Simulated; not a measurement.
C$_{3}$H$_{9}$FGe (SMILES [CH3][Ge]([CH3])([CH3])[F])

Input file:

```
basis:
  gaussian: {orbitals: def2-SVPD}
crystal:
  periodic: [false, false, false]
  atoms:
    - symbol: C
      position_ang: [-1.188740, -2.179673, 0.570261]
    - symbol: C
      position_ang: [-1.608287, 1.015775, 1.018629]
    - symbol: C
      position_ang: [-0.638770, -0.107221, -1.877232]
    - symbol: F
      position_ang: [-3.333362, -0.618950, -0.752934]
    - symbol: Ge
      position_ang: [-1.625344, -0.466553, -0.240213]
    - symbol: H
      position_ang: [-1.318060, -2.987247, -0.158557]
    - symbol: H
      position_ang: [-1.846765, -2.373163, 1.424449]
    - symbol: H
      position_ang: [-0.149715, -2.188036, 0.920522]
    - symbol: H
      position_ang: [-2.261920, 0.797099, 1.870107]
    - symbol: H
      position_ang: [-0.593211, 1.192765, 1.393627]
    - symbol: H
      position_ang: [-1.965061, 1.930012, 0.531847]
    - symbol: H
      position_ang: [-1.002892, 0.814461, -2.344129]
    - symbol: H
      position_ang: [0.431246, 0.006814, -1.666544]
    - symbol: H
      position_ang: [-0.769039, -0.931687, -2.586707]
hamiltonian: {xc: {name: PBE0}}
output: {forces: true, orbitals: {seedname: orbitals}}
```

Launched as:

```sh
dft run input.yaml --threads 2 --pin off --max-ram 4350MiB --events-out events.jsonl --progress --plain --runs-dir runs
```

Geometry: PBE0-D3(BJ)/pcseg-1.

Computed with isolated molecule in a Gaussian basis; Kohn-Sham density functional theory, functional PBE0.

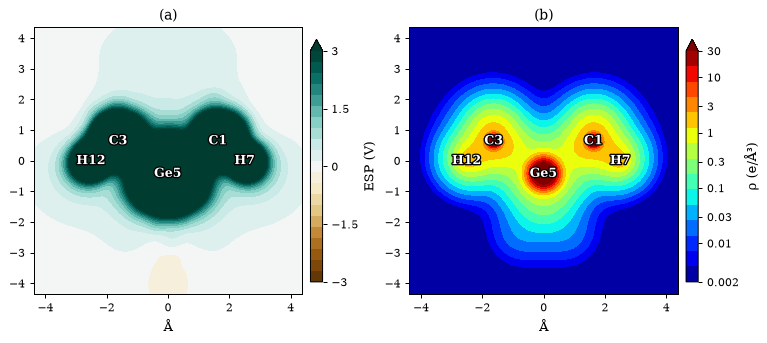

Figure 1. (a) electrostatic potential; (b) total electron density on the plane of atoms C1, Ge5 and C3.

Question: What do the fields say about this system?

Answer: The plane passes through C, Ge and H nuclei. C–Ge (1.94 Å): ρ is about 0.91 e/Å³ halfway. C–H (1.10 Å): ρ is about 1.9 e/Å³ halfway. The potential has no marked negative region in this plane.

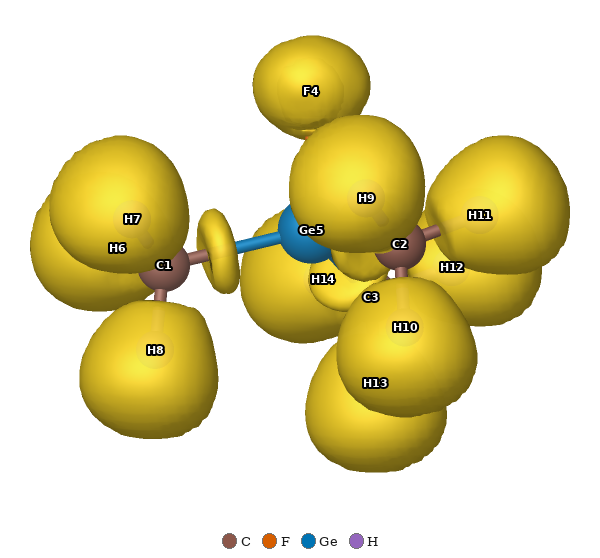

Figure 2. Isosurface of the electron localisation function at 0.8 (yellow), seen from one side. Only the valence region is drawn (cores and ρ < 0.01 e/Å³ removed).

Question: Identify the bonds, lone pairs and shells in this picture.

Answer: At this value the surface marks out nine regions around hydrogen nuclei, three lobes of the valence shell of C pointing towards Ge (polar bonds) and one region wrapped around F (its valence shell).


Ge–F (1.79 Å): the ELF peaks at about 0.85 in the valence shell of F, 0.6 Å from its nucleus, and is about 0.20 at the midpoint. C–Ge (1.94 Å): the ELF peaks at about 0.95 in the valence shell of C, 0.7 Å from its nucleus, and is about 0.70 at the midpoint.

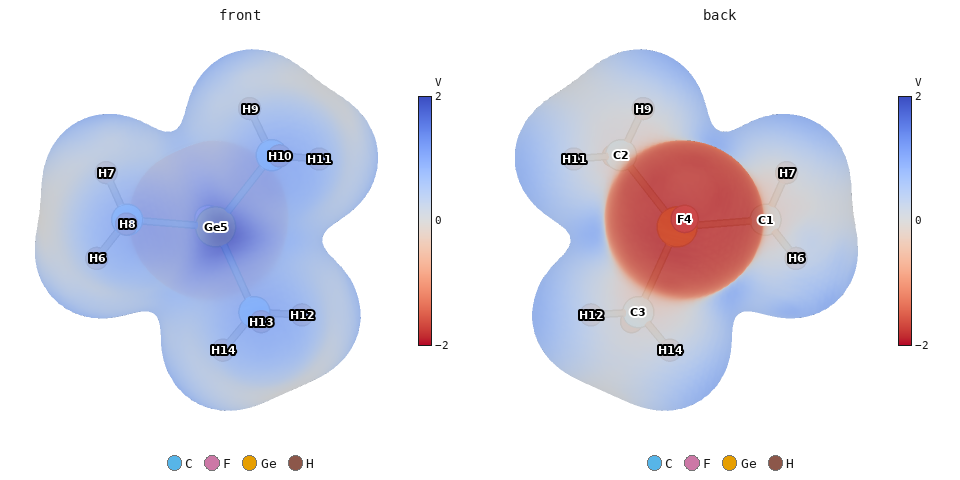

Figure 3. The electrostatic potential painted on the density surface at 0.002 e/bohr³, seen from the front and from behind; red is negative and blue positive.

Question: Where is the surface potential most negative and most positive?

Answer: The most negative region (about −1.7 V, or −39 kcal/mol for a unit charge) lies over F4, the most positive (about +1.5 V, or +35 kcal/mol for a unit charge) over Ge5.

Question: What dipole moment does the calculation give?

Answer: Its dipole moment is 2.90 D.

Run time: the run behind this (14 atoms in its input) took 9 s on 2 threads of Arm Neoverse V2. The host was shared, so the time is rough. The program was a development build.
